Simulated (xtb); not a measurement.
## Run report: CH2O, geometry relaxation (part 2 of 2)

CH2O, multiplicity 3, SMILES [CH2][O]; GFN1-xTB (xtb 6.7.1 later snapshot). The geometry comes from this level: GFN2-xTB.

## Log, continued
```
 iter      E             dE          RMSdq      gap      omega  full diag
   1     -7.7490533 -0.774905E+01  0.207E-03    5.17       0.0  T
   2     -7.7490534 -0.102032E-07  0.893E-04    5.17      56.0  T
   3     -7.7490534 -0.350557E-08  0.292E-04    5.17     171.2  T
   4     -7.7490534 -0.923377E-10  0.107E-04    5.17     466.8  T
   5     -7.7490534 -0.922817E-12  0.316E-07    5.17  100000.0  T
     SCC iter.                  ...        0 min,  0.000 sec
     gradient                   ...        0 min,  0.000 sec
 * total energy  :    -7.6974523 Eh     change       -0.6437929E-06 Eh
   gradient norm :     0.0001660 Eh/α   predicted    -0.4015442E-06 ( -37.63%)
   displ. norm   :     0.0009239 α      lambda       -0.7828644E-07
   maximum displ.:     0.0007850 α      in ANC's #2, #4, #1, ...

........................................................................
.............................. CYCLE    6 ..............................
........................................................................

 iter      E             dE          RMSdq      gap      omega  full diag
   1     -7.7490957 -0.774910E+01  0.148E-03    5.17       0.0  T
   2     -7.7490957 -0.208890E-09  0.783E-04    5.17      63.9  T
   3     -7.7490957  0.131929E-09  0.327E-04    5.17     152.8  T
   4     -7.7490957 -0.188152E-09  0.273E-05    5.17    1833.2  T
   5     -7.7490957 -0.174971E-11  0.131E-07    5.17  100000.0  T
     SCC iter.                  ...        0 min,  0.000 sec
     gradient                   ...        0 min,  0.000 sec
 * total energy  :    -7.6974523 Eh     change       -0.4739890E-07 Eh
   gradient norm :     0.0000522 Eh/α   predicted    -0.3988780E-07 ( -15.85%)
   displ. norm   :     0.0001654 α      lambda       -0.4988568E-08
   maximum displ.:     0.0001200 α      in ANC's #2, #1, #4, ...

   *** GEOMETRY OPTIMIZATION CONVERGED AFTER 6 ITERATIONS ***

------------------------------------------------------------------------
 total energy gain   :        -0.0006145 Eh       -0.3856 kcal/mol
 total RMSD          :         0.0554080 a0        0.0293 Å
 total power (kW/mol):        -0.2689110 (step) -295.1177 (real)
------------------------------------------------------------------------

 ANCopt (total)                0 d,  0 h,  0 min,  0.005 sec
 optimizer setup                ...        0 min,  0.000 sec (  0.890%)
 model hessian                  ...        0 min,  0.000 sec (  0.717%)
 ANC generation                 ...        0 min,  0.000 sec (  0.631%)
 coordinate transformation      ...        0 min,  0.000 sec (  0.346%)
 single point calculation       ...        0 min,  0.005 sec ( 88.170%)
 optimization log               ...        0 min,  0.000 sec (  3.326%)
 hessian update                 ...        0 min,  0.000 sec (  0.267%)
 rational function              ...        0 min,  0.000 sec (  3.097%)

================
 final structure:
================
4
 xtb: 6.7.1
C            0.07735506937748       -0.03038407121559       -0.25534206539234
O            0.96176676620952        0.67080181965606        0.32503562216022
H           -0.95034853919471        0.40233654219019       -0.25132037186769
H           -0.08877329639229       -1.04275429063066        0.18162681509981

 Bond Distances (Angstroems)
 ---------------------------
C1-O2=1.2691         C1-H3=1.1151         C1-H4=1.1151         O2-C1=1.2691         H3-C1=1.1151         H4-C1=1.1151
 C  H  Rav=1.1151 sigma=0.0000  Rmin=1.1151  Rmax=1.1151     2
 O  C  Rav=1.2691 sigma=0.0000  Rmin=1.2691  Rmax=1.2691     1

 selected bond angles (degree)
 --------------------
H3-C1-O2=115.23                H4-C1-O2=115.23                H4-C1-H3=102.33

 selected dihedral angles (degree)
 ---------------------------------

           -------------------------------------------------
          |                Final Singlepoint                |
           -------------------------------------------------

          ...................................................
          :                      SETUP                      :
          :.................................................:
          :  # basis functions                  12          :
          :  # atomic orbitals                  12          :
          :  # shells                            8          :
          :  # electrons                        12          :
          :  # halogen bonds                     0          :
          :  max. iterations                   250          :
          :  Hamiltonian                  GFN1-xTB          :
          :  restarted?                      false          :
          :  GBSA solvation                  false          :
          :  PC potential                    false          :
          :  electronic temp.          300.0000000     K    :
          :  accuracy                    1.0000000          :
          :  -> integral cutoff          0.2500000E+02      :
          :  -> integral neglect         0.1000000E-07      :
          :  -> SCF convergence          0.1000000E-05 Eh   :
          :  -> wf. convergence          0.2000000E-04 e    :
          :  Broyden damping             0.4000000          :
          :  net charge                          0          :
          :  unpaired electrons                  2          :
          ...................................................

 iter      E             dE          RMSdq      gap      omega  full diag
   1     -7.7490957 -0.774910E+01  0.518E-09    5.17       0.0  T
   2     -7.7490957  0.000000E+00  0.224E-09    5.17  100000.0  T
   3     -7.7490957  0.532907E-14  0.180E-09    5.17  100000.0  T

   *** convergence criteria satisfied after 3 iterations ***

         #    Occupation            Energy/Eh            Energy/eV
      -------------------------------------------------------------
         1        2.0000           -0.7901695             -21.5016
         2        2.0000           -0.6567588             -17.8713
         3        2.0000           -0.6039887             -16.4354
         4        2.0000           -0.5902161             -16.0606
         5        2.0000           -0.5564973             -15.1431
         6        1.0000           -0.4614773             -12.5574
         7        1.0000           -0.3427352              -9.3263 (HOMO)
         8                         -0.1528870              -4.1603 (LUMO)
         9                         -0.1045199              -2.8441
        10                          0.1956843               5.3248
        11                          0.3179809               8.6527
        12                          0.4111459              11.1878
      -------------------------------------------------------------
                  HL-Gap            0.1898483 Eh            5.1660 eV
             Fermi-level           -0.3783992 Eh          -10.2968 eV

 transition dipole moment (au) for excitation:           6           7
     X       Y       Z
   0.0627  -0.1052   0.0315  total (au/Debye):    0.126   0.321
 dE (eV)             :    3.231
 oscillator strength :  0.17890E-02

 SCC (total)                   0 d,  0 h,  0 min,  0.001 sec
 SCC setup                      ...        0 min,  0.000 sec (  3.065%)
 Dispersion                     ...        0 min,  0.000 sec (  0.748%)
 classical contributions        ...        0 min,  0.000 sec (  0.305%)
 integral evaluation            ...        0 min,  0.000 sec ( 23.010%)
 iterations                     ...        0 min,  0.000 sec ( 10.304%)
 molecular gradient             ...        0 min,  0.000 sec ( 32.557%)
 printout                       ...        0 min,  0.000 sec ( 29.082%)

         :::::::::::::::::::::::::::::::::::::::::::::::::::::
         ::                     SUMMARY                     ::
         :::::::::::::::::::::::::::::::::::::::::::::::::::::
         :: total energy              -7.697452316370 Eh    ::
         :: gradient norm              0.000052193153 Eh/a0 ::
         :: HOMO-LUMO gap              5.166034637512 eV    ::
         ::.................................................::
         :: SCC energy                -7.749095708756 Eh    ::
         :: -> electrostatic           0.034033480009 Eh    ::
         :: repulsion energy           0.052057958126 Eh    ::
         :: dispersion energy         -0.000414565741 Eh    ::
         :: halogen bond corr.         0.000000000000 Eh    ::
         :: add. restraining           0.000000000000 Eh    ::
         :: total charge              -0.000000000000 e     ::
         :::::::::::::::::::::::::::::::::::::::::::::::::::::

           -------------------------------------------------
          |                Property Printout                |
           -------------------------------------------------

    * Orbital Energies and Occupations

         #    Occupation            Energy/Eh            Energy/eV
      -------------------------------------------------------------
         1        2.0000           -0.7901695             -21.5016
         2        2.0000           -0.6567588             -17.8713
         3        2.0000           -0.6039887             -16.4354
         4        2.0000           -0.5902161             -16.0606
         5        2.0000           -0.5564973             -15.1431
         6        1.0000           -0.4614773             -12.5574
         7        1.0000           -0.3427352              -9.3263 (HOMO)
         8                         -0.1528870              -4.1603 (LUMO)
         9                         -0.1045199              -2.8441
        10                          0.1956843               5.3248
        11                          0.3179809               8.6527
        12                          0.4111459              11.1878
      -------------------------------------------------------------
                  HL-Gap            0.1898483 Eh            5.1660 eV
             Fermi-level           -0.3783992 Eh          -10.2968 eV

  Mulliken/CM5 charges         n(s)   n(p)   n(d)
     1      0.16040  0.10215   1.040  2.800  0.000
     2     -0.38537 -0.44150   1.776  4.609  0.000
     3      0.11249  0.16968   0.888  0.000  0.000
     4      0.11249  0.16967   0.888  0.000  0.000

Wiberg/Mayer (AO) data.
largest (>0.10) Wiberg bond orders for each atom

 ---------------------------------------------------------------------------
     #   Z sym  total        # sym  WBO       # sym  WBO       # sym  WBO
 ---------------------------------------------------------------------------
     1   6      3.299 --     2      1.676     4      0.811     3      0.811
     2   8      1.912 --     1      1.676     3      0.118     4      0.118
     3   1      0.978 --     1      0.811     2      0.118
     4   1      0.978 --     1      0.811     2      0.118
 ---------------------------------------------------------------------------

Topologies differ in total number of bonds
Writing topology from bond orders to xtbtopo.mol

 dipole moment from electron density (au)
     X       Y       Z
  -1.1535  -0.7367  -0.1635  total (Debye):    3.504

           -------------------------------------------------
          |                Geometry Summary                 |
           -------------------------------------------------

      molecular mass/u    :       30.0260223
   center of mass at/Å    :        0.5085394       0.3237856       0.0687165
  moments of inertia/u·Å² :        0.1915415E+01   0.1425367E+02   0.1538026E+02
rotational constants/cm⁻¹ :        0.8801032E+01   0.1182687E+01   0.1096056E+01

optimized geometry written to: xtbopt.xyz

           -------------------------------------------------
          | TOTAL ENERGY               -7.697452316370 Eh   |
          | GRADIENT NORM               0.000052193153 Eh/α |
          | HOMO-LUMO GAP               5.166034637512 eV   |
           -------------------------------------------------

------------------------------------------------------------------------
------------------------------------------------------------------------
 total:
 *  cpu-time:     0 d,  0 h,  0 min,  0.013 sec
 * ratio c/w:     0.990 speedup
 SCF:
 *  cpu-time:     0 d,  0 h,  0 min,  0.002 sec
 * ratio c/w:     0.999 speedup
 ANC optimizer:
 *  cpu-time:     0 d,  0 h,  0 min,  0.007 sec
 * ratio c/w:     1.000 speedup
```

## File xtbopt.xyz
```
4
 energy: -7.697452316370 gnorm: 0.000052193153 xtb: 6.7.1
C            0.07735506937748       -0.03038407121559       -0.25534206539234
O            0.96176676620952        0.67080181965606        0.32503562216022
H           -0.95034853919471        0.40233654219019       -0.25132037186769
H           -0.08877329639229       -1.04275429063066        0.18162681509981
```

## Trajectory as extended XYZ (Å, eV, eV/Å), 6 frames, from step=0 to step=5
```
4
Properties=species:S:1:pos:R:3 step=0 energy=-209.44163
C     0.0536   -0.0330   -0.2165
O     0.9711    0.6735    0.3152
H    -0.9520    0.4172   -0.2703
H    -0.0727   -1.0577    0.1716
4
Properties=species:S:1:pos:R:3 step=1 energy=-209.45664
C     0.0714   -0.0329   -0.2517
O     0.9631    0.6715    0.3246
H    -0.9476    0.4026   -0.2527
H    -0.0869   -1.0412    0.1798
4
Properties=species:S:1:pos:R:3 step=2 energy=-209.45812
C     0.0759   -0.0318   -0.2570
O     0.9607    0.6704    0.3256
H    -0.9488    0.4028   -0.2506
H    -0.0878   -1.0414    0.1820
4
Properties=species:S:1:pos:R:3 step=3 energy=-209.45833
C     0.0768   -0.0309   -0.2557
O     0.9610    0.6704    0.3251
H    -0.9501    0.4035   -0.2514
H    -0.0877   -1.0430    0.1820
4
Properties=species:S:1:pos:R:3 step=4 energy=-209.45835
C     0.0774   -0.0304   -0.2555
O     0.9616    0.6707    0.3251
H    -0.9504    0.4026   -0.2513
H    -0.0886   -1.0429    0.1818
4
Properties=species:S:1:pos:R:3 step=5 energy=-209.45835
C     0.0774   -0.0304   -0.2553
O     0.9618    0.6708    0.3250
H    -0.9504    0.4023   -0.2513
H    -0.0888   -1.0428    0.1816
```

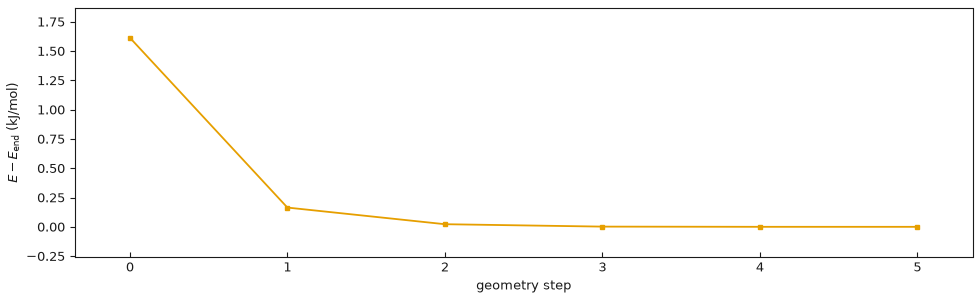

Progress of the relaxation, step by step (steps are counted from 0).

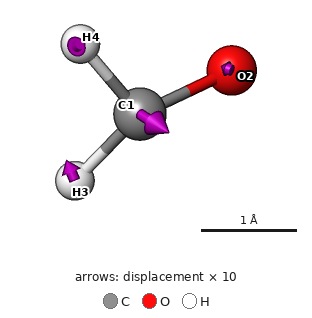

The starting structure with the displacements as pink arrows, magnified 10 times (ball-and-stick view, seen at a tilt). The two geometries are laid on each other by the best rigid fit. The energy falls by 1.61 kJ/mol in 5 geometry steps. C1 moves most after the best rigid fit: 0.046 Å. Largest moves by element: C 0.046 Å, H 0.024 Å, O 0.014 Å. Among the contacts that change: C1–H3 1.103 → 1.115 Å, C1–O2 1.274 → 1.269 Å. Among the angles that change: H3–C1–H4 107.0° → 102.3°. (Atoms are counted from 1 in the order of the input.)

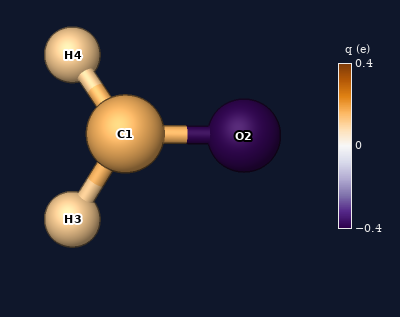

Mulliken charges, as the colour of each atom (ball-and-stick view, seen on its broad side; atoms are numbered from 1 in the order of the input). By element: C +0.16, O −0.39 and H +0.11 e.

This output came from the following input.

## Input file (start.xyz)
```
4

C      0.05356    -0.03298    -0.21649
O      0.97114     0.67350     0.31520
H     -0.95198     0.41718    -0.27027
H     -0.07272    -1.05770     0.17156
```

Run as:
```bash
xtb start.xyz --opt vtight --gfn 1 -u 2 > run.log
```

## Results in brief

```json
{"quantity": "outcome", "value": "converged"}
{"quantity": "electrons treated", "value": "12"}
{"quantity": "total energy", "value": "−7.697452 hartree"}
{"quantity": "dispersion energy", "value": "−0.000415 hartree"}
{"quantity": "basis functions", "value": "12"}
{"quantity": "dipole moment", "value": "3.50 D"}
{"quantity": "hardware", "value": "1 thread of Arm Neoverse V1, 24 GiB of memory available, shared host"}
{"quantity": "peak memory", "value": "0.072 GiB"}
```

## Remarks

Also noted for this run: no spin polarisation: high-spin states lie too high.
